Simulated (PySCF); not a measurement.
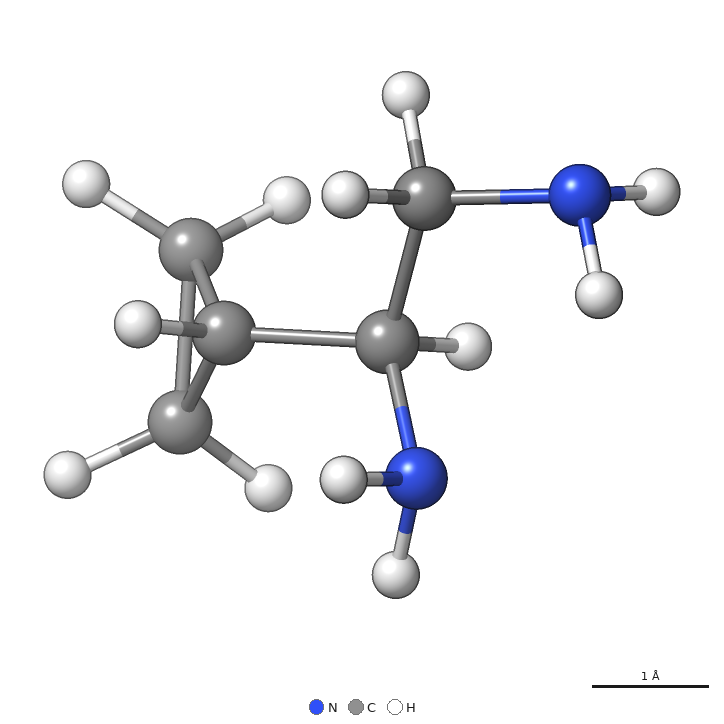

A ball-and-stick model of a molecule.

The computed structure is the end point of a GFN2-xTB optimisation. No frequency run is at hand to confirm it as a minimum.

**Give the formula.**

C₅H₁₂N₂, 19 atoms: 5 carbon, 12 hydrogen and 2 nitrogen.

**Which point group does it belong to?**

C1.

**How many bonds of each kind are drawn?**

8 C–H, 5 C–C, 4 N–H, 2 C–N.

**Name functional groups in it.**

Among them: primary amine.

The parts below concern this one geometry. Atoms keep their numbers from picture to picture.

## Shape

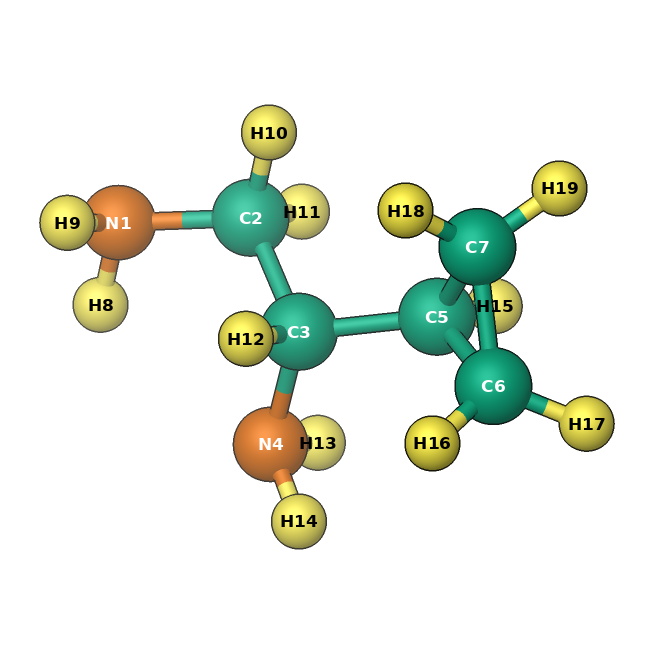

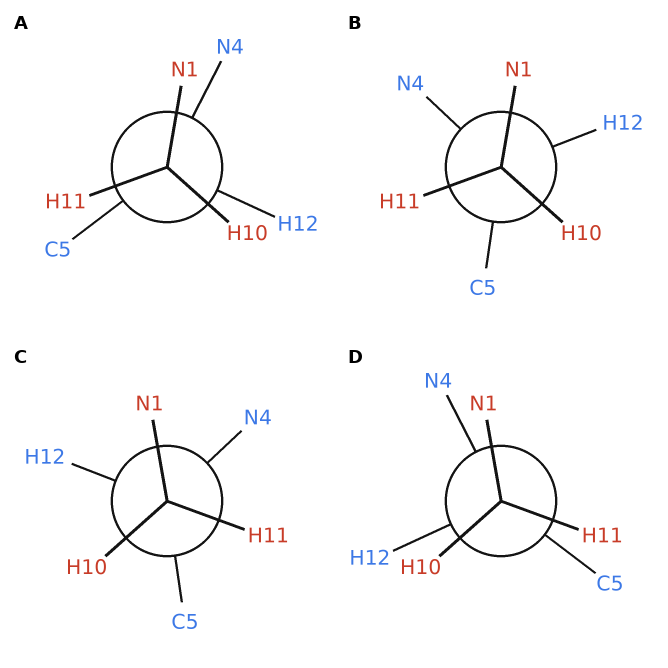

Depth is shown by fading: the farther an atom, the more it takes the colour of the background. Bonds that would overlap in a projection are set slightly apart. No frequency run is at hand to confirm it as a minimum.

**Which Newman projection shows the view along C2–C3, with C2 in front?**

C. The torsion angle N1–C2–C3–N4 is 57°, synclinal (gauche).

## Electronic properties

No frequency run is at hand to confirm it as a minimum. Method: PBE0/def2-SVPD, gas phase (PySCF 2.14.0). Excitations: vertical, linear response.

Predict the main results.

- dipole moment: 2.27 D
- HOMO energy (Kohn–Sham orbital): −6.58 eV
- LUMO energy (Kohn–Sham orbital): 0.76 eV
- HOMO–LUMO gap: 7.34 eV
- mean static polarisability: 76.4 bohr³
- lowest vertical singlet excitation: 6.21 eV
- its oscillator strength: 0.017
- brightest of the 6 lowest singlets: 6.43 eV
- its oscillator strength: 0.03

## Quadrupole coupling

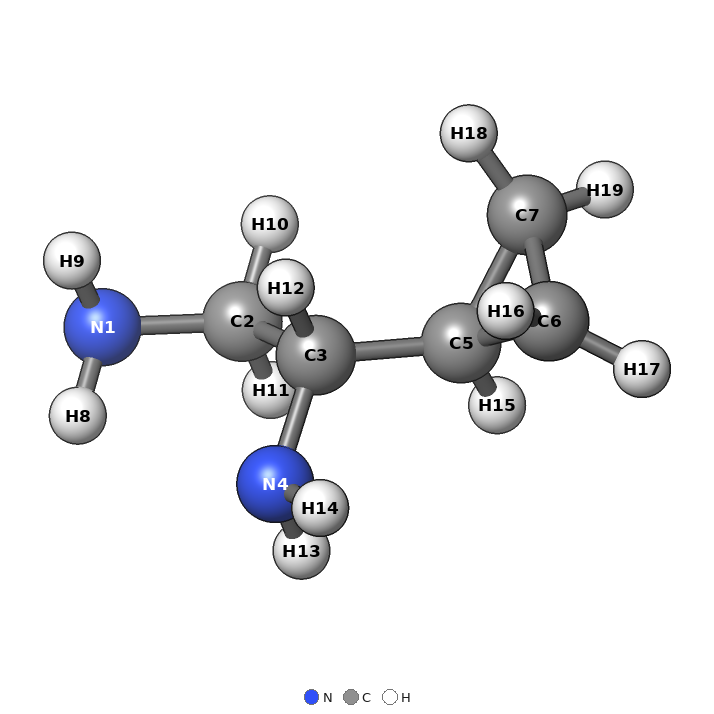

No frequency run is at hand to confirm it as a minimum. Electric field gradients from the ground-state density, PBE0/pcSseg-1 (PySCF 2.14.0), non-relativistic apart from any core potentials.

Give the largest field-gradient component, the quadrupole coupling constant and the asymmetry for 14N at N1 (Q = 20.44 mb), 14N at N4 (Q = 20.44 mb), 2H at H8 (Q = 2.86 mb), 2H at H9 (Q = 2.86 mb), 2H at H10 (Q = 2.86 mb), 2H at H11 (Q = 2.86 mb).

| atom | V_zz (a.u.) | e²qQ/h (MHz) | η |
| --- | --- | --- | --- |
| N1 | −1.136 | −5.45 | 0.17 |
| N4 | −1.126 | −5.41 | 0.10 |
| H8 | 0.388 | 0.261 | 0.19 |
| H9 | 0.398 | 0.268 | 0.17 |
| H10 | 0.300 | 0.202 | 0.03 |
| H11 | 0.298 | 0.200 | 0.03 |

## Ring current

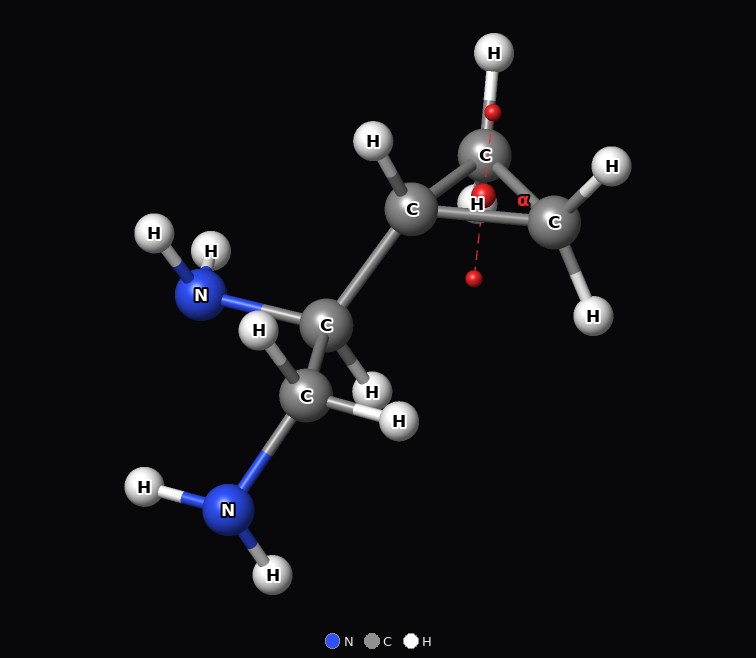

The small points mark where nucleus-independent chemical shifts (NICS) were computed: at the centre of each lettered ring and 1 Å above and below it. No frequency run is at hand to confirm it as a minimum. Method: GIAO PBE0/pcSseg-1 NMR shielding, non-relativistic, gas phase (PySCF 2.14.0).

Give NICS(0), NICS(1) and the out-of-plane component NICS(1)zz for each ring (means of the two sides).

| ring | members | NICS(0) | NICS(1) | NICS(1)zz |
| --- | --- | --- | --- | --- |
| α | C3 | −43.3 | −8.8 | −22.3 |

Values in ppm.

Wall times with 19 atoms in the input: PBE0/pcSseg-1 NMR shielding, 89 s; TDDFT PBE0/def2-SVPD, 2.2 min. They ran on one thread of Intel Xeon at 2.5 GHz. The times give a sense of scale, and aren't a controlled comparison. The hosts were shared with other jobs.
